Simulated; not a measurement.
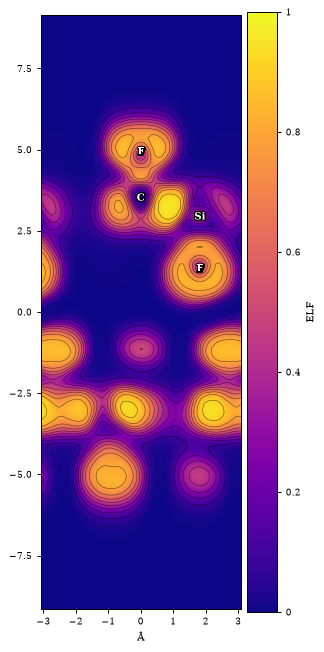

The picture shows: SiCF₂ (slab). ELF on the (110) plane of the calculation cell, a cut from vacuum to vacuum.

All numbers below come from DFT PBE+D3(BJ), scalar-relativistic, plane waves, PAW.

Core electrons are frozen (PAW), and the valence fields are smoothed inside the atomic spheres.

```
CELL_PARAMETERS angstrom
3.15338 0.00000 0.00000
-1.57669 2.73091 0.00000
0.00000 0.00000 24.71190
ATOMIC_POSITIONS crystal
C 0.33333 0.66667 0.26997
Si 0.66667 0.33333 0.24691
F 0.33333 0.66667 0.32798
F 0.66667 0.33333 0.18210
C 0.00000 0.33333 0.52387
Si 0.33333 0.00000 0.50080
F 0.00000 0.33333 0.58190
F 0.33333 0.00000 0.43601
```

**What does the map show?**

- Atoms in the plane: C, Si and F.
- Atoms just off the plane (C, 0.5 Å away, Si, 0.5 Å away and F, 0.5 Å away) can leave unmarked features too.
- C–F (1.43 Å): the ELF peaks at about 0.80 between the atoms; a polar covalent bond.
- Si–F (1.60 Å): the ELF peaks at about 0.80 between the atoms; a shared but strongly polarised pair.
- Si–C (1.91 Å): the ELF peaks at about 0.95 between the atoms: a covalent bond.
- The ELF also peaks beside F, away from the bonds: lone-pair regions.

**Metal or insulator at this level of theory?**

It is gapped, with a Kohn–Sham gap of 1.8 eV on the k-point mesh (the band edges may lie off the mesh, which would make the gap smaller).

Run time: the PBE+D3(BJ) relaxation behind this (8 atoms in its input) took 3.2 min of wall time on one thread of Arm Neoverse V2, with a peak memory of 0.56 GiB. Command: `dft run input.yaml --threads 1 --pin off --max-ram 3072MiB --backend cpu --events-out ev --progress --plain --runs-dir out`. The host was shared, so the time is rough. The program was a development build.
